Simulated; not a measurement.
# K2SBr: one candidate of a structure search, part 2 of 3

Aim: relax a trial structure of K2SBr and see where it ends.

DFT PBE, scalar-relativistic, plane waves, PAW.

### 3 Final relaxation

input.yaml

```yaml
crystal:
  lattice:
    - [4.87985612, 0.0, 0.0]
    - [-2.43992806, 4.22607936, 0.0]
    - [0.0, 0.0, 7.56377698]
  atoms:
    - { symbol: K, position: [0.0, 0.0, 0.75] }
    - { symbol: K, position: [0.0, 0.0, 0.25] }
    - { symbol: S, position: [0.66666667, 0.33333333, 0.5] }
    - { symbol: Br, position: [0.33333333, 0.66666667, 0.0] }
basis:
  ecutwfc: 420
kpoints:
  mp_grid: { grid: [12, 12, 6] }
hamiltonian:
  xc: pbe
scf:
  occupations: { method: gaussian, width: 0.1 }
output:
  forces: true
  stress: true
  eigenvalues: true
  write_density: true
  write_potential: true
  elf: true
  volumetric_format: npy
relax:
  adjacent_minimum: "off"
  f_tol: 0.01
  max_steps: 80
  cell: { stress_tol: 0.05 }
```

The run is started by

```sh
dft run input.yaml --threads 1 --pin off --max-ram 2048MiB --backend cpu --events-out ev --progress --plain --runs-dir out
```

Log:

```text
Warning: RAYON_NUM_THREADS=1 ignored (pool sized by the plan → 1); use --threads N
Engine: dft, aarch64-unknown-linux-gnu
Pseudopotentials: kind: paw
Pseudopotential: K, paw, valence charge 9, recommended cutoff 420 eV (normal), K.paw
Pseudopotential: S, paw, valence charge 6, recommended cutoff 420 eV (normal), S.paw
Pseudopotential: Br, paw, valence charge 7, recommended cutoff 420 eV (normal), Br.paw
Functional definition: PBE
  parameter kappa = 0.804
  parameter beta = 0.06672455060314922
  exchange = pbe_x(kappa = kappa, mu = beta*pi^2/3)
  correlation = pbe_c(beta = beta)
Crystal: 4 atoms, lattice volume = 155.985 Å³
Basis set: ecut = 420 eV, 3007 PW (Γ), exchange–correlation on 72×72×108 points (8 copies of the dense FFT grid, shifted against one another)
Bands: 20, of which v1, the nominal top of the filled ones, is band 16 counted from 1 (15 counted from 0)
Symmetry: 12 space group operations
Space group: P-6m2 (ITA 187), of the structure as read, at distance tolerance 5.4e-5 Å
k-points: 76 of 864 (time reversal used)
Non-local potential: K, projectors of the file, l = 0: 3, l = 1: 2, l = 2: 2
Non-local potential: S, projectors of the file, l = 0: 2, l = 1: 2, l = 2: 2
Non-local potential: Br, projectors of the file, l = 0: 2, l = 1: 2, l = 2: 2
PAW form: soft (Blöchl's): semilocal exchange-correlation on the pseudo side does not see the compensation charge
PAW one-centre angular grid: K, 110 points (default); XC on 64 Gauss nodes
PAW one-centre angular grid: S, 110 points (default); XC on 64 Gauss nodes
PAW one-centre angular grid: Br, 110 points (default); XC on 64 Gauss nodes
Initial density: superposition of atomic densities (neutral atoms: chi_scale 0, normalization atom), corrected by the library's trained network
Initial wavefunctions: pseudopotential atomic-orbital guess
Functional: x = pbe(κ = 0.804, μ = 0.2195149727645171), c = pbe(β = 0.06672455060314922)
SCF iter   1: F=—  HF=-6764.682592 eV  |F-HF|=—  |Δ(HF+E_count)|=         —  Δρ=8.57e-3  dr2=1.03e-1  ethr=1.77e-3  ⟨swp⟩=7.1  Hψ=8467  notcnv=0
preconditioner: auto → LDOS  [metal: Δε(μ)=0.004 eV  Ē_g=13.031 eV  σ=0.100 eV  W_gap=0.02  n_scr=22 (ndim 8)  ℏωp=15.4 eV  f_vac=0.078  D(μ)=10.86/eV (n_scr^D=110)  β→1.0]
SCF iter   2: F=—  HF=-6764.746211 eV  |F-HF|=—  |Δ(HF+E_count)|=   6.36e-2  Δρ=2.22e-2  dr2=6.37e-1  ethr=3.32e-4  ⟨swp⟩=2.0  Hψ=2961  notcnv=0  recentre
SCF iter   3: F=—  HF=-6764.666711 eV  |F-HF|=—  |Δ(HF+E_count)|=   7.95e-2  Δρ=1.51e-3  dr2=3.90e-3  ethr=3.32e-4  ⟨swp⟩=2.0  Hψ=2274  notcnv=0
SCF iter   4: F=—  HF=-6764.666484 eV  |F-HF|=—  |Δ(HF+E_count)|=   2.27e-4  Δρ=3.02e-4  dr2=1.43e-4  ethr=1.26e-5  ⟨swp⟩=1.0  Hψ=1656  notcnv=0
SCF iter   5: F=—  HF=-6764.666548 eV  |F-HF|=—  |Δ(HF+E_count)|=   6.40e-5  Δρ=1.19e-4  dr2=2.79e-5  ethr=4.62e-7  ⟨swp⟩=2.0  Hψ=1953  notcnv=0
SCF iter   6: F=—  HF=-6764.666583 eV  |F-HF|=—  |Δ(HF+E_count)|=   3.49e-5  Δρ=2.73e-5  dr2=2.74e-6  ethr=9.00e-8  ⟨swp⟩=2.0  Hψ=1948  notcnv=0
SCF iter   7: F=—  HF=-6764.666584 eV  |F-HF|=—  |Δ(HF+E_count)|=   1.40e-6  Δρ=1.25e-5  dr2=4.42e-7  ethr=8.84e-9  ⟨swp⟩=2.8  Hψ=2522  notcnv=0
SCF iter   8: F=-6764.666584 eV  HF=-6764.666585 eV  |F-HF|=4.81e-8  |Δ(HF+E_count)|=   2.03e-8  Δρ=4.23e-6  dr2=8.14e-8  ethr=3.23e-10  ⟨swp⟩=10.9  Hψ=12158  notcnv=0
SCF 1 converged in 8 iterations: F = -6764.666584 eV  dr2 = 8.14e-8
relax step   1: F+E_penalty+E_count = -6764.66658447 eV  Δ(F+E_penalty+E_count) = +0.000e0 eV  max|allowed force component| = 3.196e-2 eV/Å  Δτ_max = 0.0000 Å  P = -0.738 GPa  Ω = 155.985 Å³  (8 SCF iters, dr2 threshold 1.00e-7 eV, accepted)
Crystal: 4 atoms, lattice volume = 151.469 Å³
Basis set: ecut = 420 eV, 2947 PW (Γ), exchange–correlation on 72×72×108 points (8 copies of the dense FFT grid, shifted against one another)
Initial density: handed on by an earlier stage of this run
Initial wavefunctions: those handed on with the density
iter 1 solved again at ethr=1.44e-4 eV; its pass at ethr=3.10e-3 eV (dr2=4.46e-2 eV) is discarded
SCF iter   1: F=—  HF=-6764.763820 eV  |F-HF|=—  |Δ(HF+E_count)|=         —  Δρ=5.72e-3  dr2=4.39e-2  ethr=1.44e-4  ⟨swp⟩=1.8  Hψ=9918  notcnv=0
preconditioner: auto → LDOS  [metal: Δε(μ)=0.002 eV  Ē_g=13.038 eV  σ=0.100 eV  W_gap=0.01  n_scr=22 (ndim 8)  ℏωp=15.7 eV  f_vac=0.070  D(μ)=10.19/eV (n_scr^D=110)  β→1.0]
SCF iter   2: F=—  HF=-6764.789601 eV  |F-HF|=—  |Δ(HF+E_count)|=   2.58e-2  Δρ=1.50e-2  dr2=2.87e-1  ethr=1.41e-4  ⟨swp⟩=2.0  Hψ=2333  notcnv=0  recentre
SCF iter   3: F=—  HF=-6764.758380 eV  |F-HF|=—  |Δ(HF+E_count)|=   3.12e-2  Δρ=1.45e-3  dr2=3.48e-3  ethr=1.41e-4  ⟨swp⟩=2.0  Hψ=2165  notcnv=0
SCF iter   4: F=—  HF=-6764.758145 eV  |F-HF|=—  |Δ(HF+E_count)|=   2.35e-4  Δρ=4.28e-4  dr2=4.01e-4  ethr=1.12e-5  ⟨swp⟩=1.1  Hψ=1757  notcnv=0
SCF iter   5: F=—  HF=-6764.758205 eV  |F-HF|=—  |Δ(HF+E_count)|=   6.02e-5  Δρ=2.52e-4  dr2=1.71e-4  ethr=1.29e-6  ⟨swp⟩=2.1  Hψ=2484  notcnv=0
SCF iter   6: F=—  HF=-6764.758263 eV  |F-HF|=—  |Δ(HF+E_count)|=   5.85e-5  Δρ=1.62e-4  dr2=7.27e-5  ethr=5.52e-7  ⟨swp⟩=2.1  Hψ=2433  notcnv=0
SCF iter   7: F=—  HF=-6764.758251 eV  |F-HF|=—  |Δ(HF+E_count)|=   1.24e-5  Δρ=1.07e-4  dr2=2.88e-5  ethr=2.34e-7  ⟨swp⟩=2.7  Hψ=2430  notcnv=0
SCF iter   8: F=—  HF=-6764.758250 eV  |F-HF|=—  |Δ(HF+E_count)|=   1.29e-6  Δρ=4.39e-5  dr2=2.36e-6  ethr=9.28e-8  ⟨swp⟩=2.0  Hψ=1720  notcnv=0
SCF iter   9: F=-6764.758249 eV  HF=-6764.758249 eV  |F-HF|=1.18e-7  |Δ(HF+E_count)|=   2.12e-7  Δρ=1.36e-5  dr2=2.51e-7  ethr=1.29e-9  ⟨swp⟩=8.6  Hψ=11198  notcnv=0
SCF 2 converged in 9 iterations: F = -6764.758249 eV  dr2 = 2.51e-7
relax step   2: F+E_penalty+E_count = -6764.75824920 eV  Δ(F+E_penalty+E_count) = -9.166e-2 eV  max|allowed force component| = 8.460e-3 eV/Å  Δτ_max = 0.0059 Å  P = -0.470 GPa  Ω = 151.469 Å³  energy of the carried Pulay correction = +7.856e-5 eV  (9 SCF iters, dr2 threshold 4.00e-7 eV, accepted)
Crystal: 4 atoms, lattice volume = 143.496 Å³
Basis set: ecut = 420 eV, 2793 PW (Γ), exchange–correlation on 72×72×108 points (8 copies of the dense FFT grid, shifted against one another)
iter 1 solved again at ethr=2.42e-4 eV; its pass at ethr=3.10e-3 eV (dr2=7.50e-2 eV) is discarded
SCF iter   1: F=—  HF=-6764.878512 eV  |F-HF|=—  |Δ(HF+E_count)|=         —  Δρ=7.28e-3  dr2=7.41e-2  ethr=2.42e-4  ⟨swp⟩=1.0  Hψ=10857  notcnv=0
preconditioner: auto → LDOS  [metal: Δε(μ)=0.001 eV  Ē_g=13.024 eV  σ=0.100 eV  W_gap=0.00  n_scr=22 (ndim 8)  ℏωp=16.1 eV  f_vac=0.047  D(μ)=6.13/eV (n_scr^D=36)  β→1.0]
SCF iter   2: F=—  HF=-6764.867517 eV  |F-HF|=—  |Δ(HF+E_count)|=   1.10e-2  Δρ=7.15e-3  dr2=6.56e-2  ethr=2.39e-4  ⟨swp⟩=2.1  Hψ=2819  notcnv=0
SCF iter   3: F=—  HF=-6764.859286 eV  |F-HF|=—  |Δ(HF+E_count)|=   8.23e-3  Δρ=2.42e-3  dr2=1.12e-2  ethr=2.12e-4  ⟨swp⟩=2.5  Hψ=2411  notcnv=0
SCF iter   4: F=—  HF=-6764.857885 eV  |F-HF|=—  |Δ(HF+E_count)|=   1.40e-3  Δρ=8.59e-4  dr2=1.84e-3  ethr=3.62e-5  ⟨swp⟩=1.2  Hψ=1764  notcnv=0
SCF iter   5: F=—  HF=-6764.857824 eV  |F-HF|=—  |Δ(HF+E_count)|=   6.08e-5  Δρ=7.15e-4  dr2=9.83e-4  ethr=5.93e-6  ⟨swp⟩=2.2  Hψ=2543  notcnv=0
SCF iter   6: F=—  HF=-6764.857713 eV  |F-HF|=—  |Δ(HF+E_count)|=   1.10e-4  Δρ=4.44e-4  dr2=2.74e-4  ethr=3.17e-6  ⟨swp⟩=2.0  Hψ=2465  notcnv=0
SCF iter   7: F=—  HF=-6764.857739 eV  |F-HF|=—  |Δ(HF+E_count)|=   2.59e-5  Δρ=1.08e-4  dr2=1.32e-5  ethr=8.85e-7  ⟨swp⟩=2.0  Hψ=1988  notcnv=0
SCF iter   8: F=—  HF=-6764.857739 eV  |F-HF|=—  |Δ(HF+E_count)|=   4.60e-8  Δρ=5.07e-5  dr2=2.99e-6  ethr=4.27e-8  ⟨swp⟩=2.8  Hψ=2512  notcnv=0
SCF iter   9: F=-6764.857739 eV  HF=-6764.857739 eV  |F-HF|=3.41e-9  |Δ(HF+E_count)|=   3.83e-7  Δρ=1.54e-6  dr2=5.40e-9  ethr=1.29e-9  ⟨swp⟩=9.2  Hψ=11399  notcnv=0
SCF 3 converged in 9 iterations: F = -6764.857739 eV  dr2 = 5.40e-9
relax step   3: F+E_penalty+E_count = -6764.85773894 eV  Δ(F+E_penalty+E_count) = -9.949e-2 eV  max|allowed force component| = 4.163e-2 eV/Å  Δτ_max = 0.0326 Å  P = +0.035 GPa  Ω = 143.496 Å³  energy of the carried Pulay correction = +2.231e-4 eV  (9 SCF iters, dr2 threshold 4.00e-7 eV, accepted)
[... 12 lines left out ...]
relax step   4: F+E_penalty+E_count = -6764.88114128 eV  Δ(F+E_penalty+E_count) = -2.340e-2 eV  max|allowed force component| = 1.188e-1 eV/Å  Δτ_max = 0.0383 Å  P = +0.019 GPa  Ω = 140.588 Å³  energy of the carried Pulay correction = +2.777e-4 eV  (7 SCF iters, dr2 threshold 4.00e-7 eV, accepted)
[... 11 lines left out ...]
relax step   5: F+E_penalty+E_count = -6764.88482872 eV  Δ(F+E_penalty+E_count) = -3.687e-3 eV  max|allowed force component| = 4.297e-2 eV/Å  Δτ_max = 0.0455 Å  P = +0.098 GPa  Ω = 139.608 Å³  energy of the carried Pulay correction = +2.964e-4 eV  (6 SCF iters, dr2 threshold 4.00e-7 eV, accepted)
[... 10 lines left out ...]
relax step   6: F+E_penalty+E_count = -6764.88584498 eV  Δ(F+E_penalty+E_count) = -1.016e-3 eV  max|allowed force component| = 7.638e-4 eV/Å  Δτ_max = 0.0114 Å  P = +0.023 GPa  Ω = 140.458 Å³  energy of the carried Pulay correction = +2.802e-4 eV  (6 SCF iters, dr2 threshold 1.15e-7 eV, accepted)
Basis set: ecut = 420 eV, 2747 PW (Γ), exchange–correlation on 60×60×120 points (8 copies of the dense FFT grid, shifted against one another)
Initial wavefunctions: pseudopotential atomic-orbital guess (no wavefunctions were taken with the density)
iter 1 solved again at ethr=5.59e-7 eV; its pass at ethr=3.10e-3 eV (dr2=1.73e-4 eV) is discarded
SCF iter   1: F=—  HF=-6764.886023 eV  |F-HF|=—  |Δ(HF+E_count)|=         —  Δρ=7.91e-5  dr2=9.30e-7  ethr=5.59e-7  ⟨swp⟩=3.3  Hψ=13061  notcnv=0
preconditioner: auto → LDOS  [metal: Δε(μ)=0.001 eV  Ē_g=12.979 eV  σ=0.100 eV  W_gap=0.00  n_scr=22 (ndim 8)  ℏωp=16.3 eV  f_vac=0.051  D(μ)=5.46/eV (n_scr^D=36)  β→1.0]
SCF iter   2: F=—  HF=-6764.886042 eV  |F-HF|=—  |Δ(HF+E_count)|=   1.90e-5  Δρ=5.84e-6  dr2=2.58e-8  ethr=3.00e-9  ⟨swp⟩=2.0  Hψ=2705  notcnv=0
SCF iter   3: F=—  HF=-6764.886042 eV  |F-HF|=—  |Δ(HF+E_count)|=   4.68e-9  Δρ=2.43e-6  dr2=7.24e-9  ethr=8.32e-11  ⟨swp⟩=2.0  Hψ=2692  notcnv=0
SCF iter   4: F=—  HF=-6764.886042 eV  |F-HF|=—  |Δ(HF+E_count)|=   2.50e-9  Δρ=8.02e-7  dr2=6.34e-10  ethr=2.34e-11  ⟨swp⟩=2.1  Hψ=2314  notcnv=0
SCF iter   5: F=—  HF=-6764.886042 eV  |F-HF|=—  |Δ(HF+E_count)|=  2.06e-10  Δρ=2.21e-7  dr2=6.20e-11  ethr=2.05e-12  ⟨swp⟩=2.0  Hψ=2204  notcnv=0
SCF iter   6: F=-6764.886042 eV  HF=-6764.886042 eV  |F-HF|=2.73e-12  |Δ(HF+E_count)|=  1.09e-11  Δρ=4.26e-8  dr2=2.84e-12  ethr=1.00e-12  ⟨swp⟩=6.9  Hψ=7636  notcnv=0
SCF 7 converged in 6 iterations: F = -6764.886042 eV  dr2 = 2.84e-12
relax step   7: F+E_penalty+E_count = -6764.88604159 eV  Δ(F+E_penalty+E_count) = -1.966e-4 eV  max|allowed force component| = 7.373e-4 eV/Å  Δτ_max = 0.0000 Å  P = +0.032 GPa  Ω = 140.458 Å³  stress off target by 3.92e-2 GPa  SCF on the basis re-selected at this cell (its energy is not comparable with the rows above)  (6 SCF iters)
basis re-selected at this cell: Δ(F+E_penalty+E_count) = -1.966e-4 eV, ΔP = +0.009 GPa vs the last step (what re-selecting the basis moved, of the pressure what is left beyond the Pulay correction that the steps carried, after the strain that the cell walked since its last selection, with what the two solves' SCF thresholds leave and, on support functions, any second-order correction that the steps lacked; it is no measure of the basis error at this ecutwfc). The dense FFT grid was sized anew with the basis: this SCF ran on 30×30×60 points, the steps before it on 36×36×54, so part of this shift can come from that change (see relax.cell in the input reference). This SCF's stress stands 3.92e-2 GPa from its target on what of the cell is left free (relax.cell.stress_tol is 5.00e-2 GPa) and its largest allowed force component is 7.37e-4 eV/Å (relax.f_tol is 1.00e-2 eV/Å): within both
SCF converged after 6 iterations
Free energy (F): -6764.886042 eV
Harris-Foulkes:  -6764.886042 eV  (|F-HF|=2.73e-12)
Internal energy: -6764.858714 eV  (E = F + TS)
E sigma→0 (E₀):  -6764.872378 eV
Entropy (-TS):   -0.027327 eV (-6.832 meV/atom)
Fermi energy:    1.486871 eV
--- Per-component energies (eV) ---
  E_band       = -263.745586
  E_kinetic    = 747.234386
  E_local      = -1604.766460  (includes V_loc(G=0)·N_el)
  E_nonlocal   = 124.026074
  E_hartree    = 531.823390
  E_xc         = -631.400948
  E_vxc        = -519.839877  (∫ρ·V_xc dr)
  E_paw        = -4410.363192  (= ΣΔE_a)
  E_vpaw       = -74.046467  (= ΣTr[D̂ρ^β])
  E_aug_tail   = -0.000006  (compensation charges beyond the density's cutoff)
  E_ewald      = -1521.411960
  E_smearing   = -0.027327  (= −TS)
  E_closure    = -0.000000  (closes the sum)
  Σ components = -6764.886042   (vs F -6764.886042, Δ=0.00e0)
--- Forces (eV/Å), atoms counted from 1 ---
  atom   1  K     -0.00000000     0.00000000     0.00073734
  atom   2  K     -0.00000000     0.00000000    -0.00073734
  atom   3  S      0.00000000    -0.00000000    -0.00000000
  atom   4  Br     0.00000000     0.00000000     0.00000000
  max |Σ_I F_I| component: 1.35e-17 eV/Å
--- Stress (GPa, compression-positive) ---
        0.028094       0.000000      -0.000000
        0.000000       0.028094      -0.000000
       -0.000000      -0.000000       0.039163
  P = ⅓ Tr σ = 0.0318 GPa (0.318 kbar)
--- Band table (eV; the first three rows and the last of 76) ---
  k-point 0: bands = ["-26.9002", "-26.8942", "-11.5203", "-10.3704", "-10.3704", "-10.3572", "-10.3572", "-10.3522", "-10.3211", "-8.5635", "-0.0600", "1.0398", "1.0398", "1.2999", "1.7404", "1.7404", "5.4630", "7.5884", "7.7744", "8.7000"]
  k-point 1: bands = ["-26.8998", "-26.8946", "-11.5176", "-10.4155", "-10.3695", "-10.3695", "-10.3580", "-10.3580", "-10.2585", "-8.5661", "-0.0199", "1.0431", "1.0431", "1.2226", "1.7355", "1.7355", "5.6288", "7.6438", "7.6455", "8.5669"]
  k-point 2: bands = ["-26.8987", "-26.8956", "-11.5122", "-10.4724", "-10.3672", "-10.3672", "-10.3604", "-10.3604", "-10.2030", "-8.5711", "0.0751", "1.0499", "1.0499", "1.0575", "1.7256", "1.7256", "6.0678", "7.2447", "7.8033", "8.2985"]
  k-point 75: bands = ["-26.8886", "-26.8878", "-11.3708", "-10.5005", "-10.4551", "-10.4548", "-10.3889", "-10.3755", "-10.2560", "-8.4495", "0.2249", "0.3124", "0.4265", "0.8432", "0.9126", "1.3293", "7.9150", "8.0230", "8.8614", "8.9360"]
--- Relaxed structure (6 steps of the walk, 6 accepted, 1 SCFs on fresh bases) ---
  F+E_penalty+E_count = -6764.88604159 eV   max|allowed force component| = 7.373e-4 eV/Å   (the final SCF, on the basis selected at the relaxed cell)
  cell:  # Å, volume = 140.4577 Å³
    - [4.360517634094131, -2.3278685107386974e-34, 0.0]
    - [-2.1802588170470654, 3.776319044775535, 1.6650249572234815e-18]
    - [0.0, 2.9800380825172676e-18, 8.529802407907201]
  atoms:
    - { symbol: K, position: [4.935816308650893e-20, 9.871632617301786e-20, 0.7529807732380046] }
    - { symbol: K, position: [-4.935816308650963e-20, -9.871632617301917e-20, 0.24701922676199578] }
    - { symbol: S, position: [0.6666666666666667, 0.33333333333333337, 0.5000000000000001] }
    - { symbol: Br, position: [0.33333333333333337, 0.6666666666666667, -2.293461957648581e-19] }
```

Run time: 2.6 min. Hardware: 1 thread of Arm Neoverse V2, shared host; peak memory 0.53 GiB.

Step by step:

```
step  energy from step 1 (eV/cell)  largest force component (eV/Å)  pressure (GPa)  volume (Å³)
   1                        0.0000                          0.0320           -0.74       155.99
   2                       -0.0917                          0.0085           -0.47       151.47
   3                       -0.1912                          0.0416            0.04       143.50
   4                       -0.2146                          0.1188            0.02       140.59
   5                       -0.2182                          0.0430            0.10       139.61
   6                       -0.2193                          0.0008            0.02       140.46
   7                       -0.2195                          0.0007            0.03       140.46
```

Step 1 is the start. Step 7 repeats the geometry before it on a plane-wave basis chosen anew for that cell, so its energy need not be comparable with the rows above.

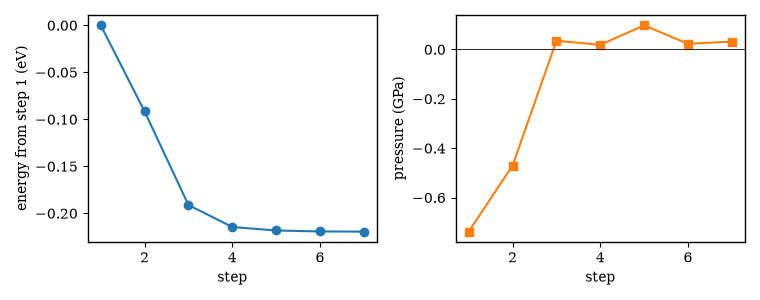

Energy and pressure along the relaxation.

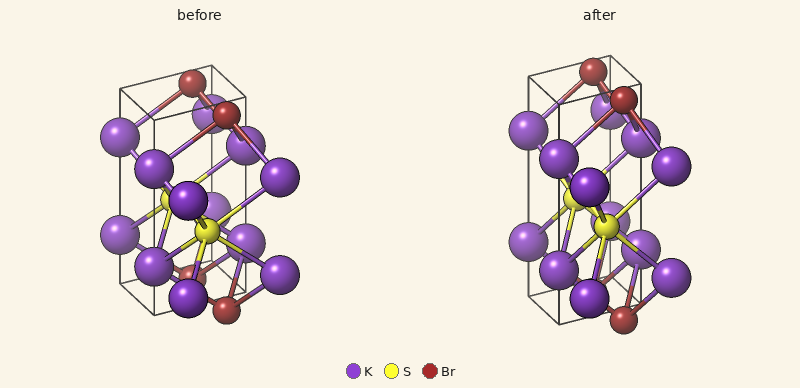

Before and after, at one scale.

|  | before | after | change |
| --- | --- | --- | --- |
| a (Å) | 4.880 | 4.361 | -10.6 % |
| b (Å) | 4.880 | 4.361 | -10.6 % |
| c (Å) | 7.564 | 8.530 | +12.8 % |
| volume (Å³/atom) | 39.00 | 35.11 | -10.0 % |
| shortest distance (Å) | 3.393 | 3.283 | -3.2 % |
| space group (0.01 Å) | P-6m2 | P-6m2 | same |

Forces and stress were held to the start's 12 operations: a distortion of lower symmetry was not tested.

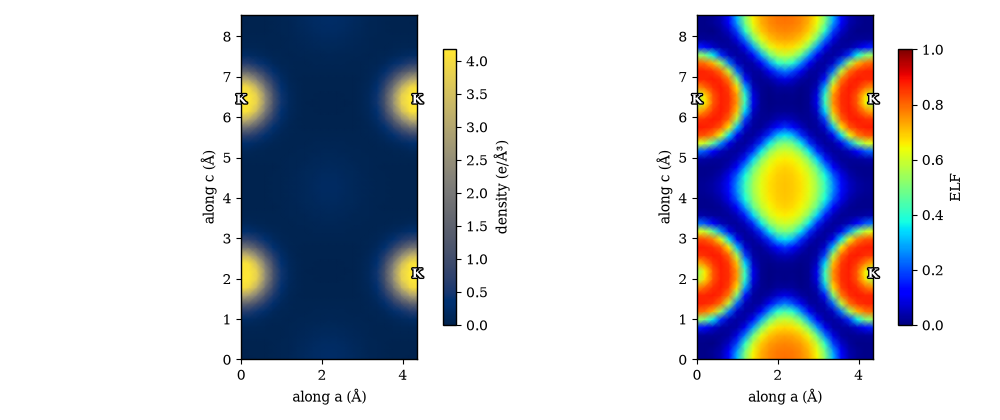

Density (left) and ELF (right) in a lattice plane of the grid's cell (edges 4.36 and 8.53 Å, at 0.000 of the third edge), which holds K. Only atoms in the plane are labelled. Both are smooth fields of the valence electrons: close to the nuclei they are not physical.

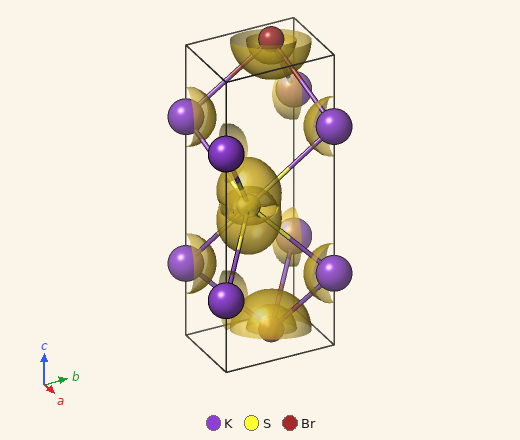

Surface of ELF = 0.83, drawn in one cell.

The highest ELF values outside the cores: 0.93 beside S, off the lines to its neighbours, 0.9 Å from S; 0.89 in the shell around Br, 0.9 Å from Br.

[end of part 2 of 3]
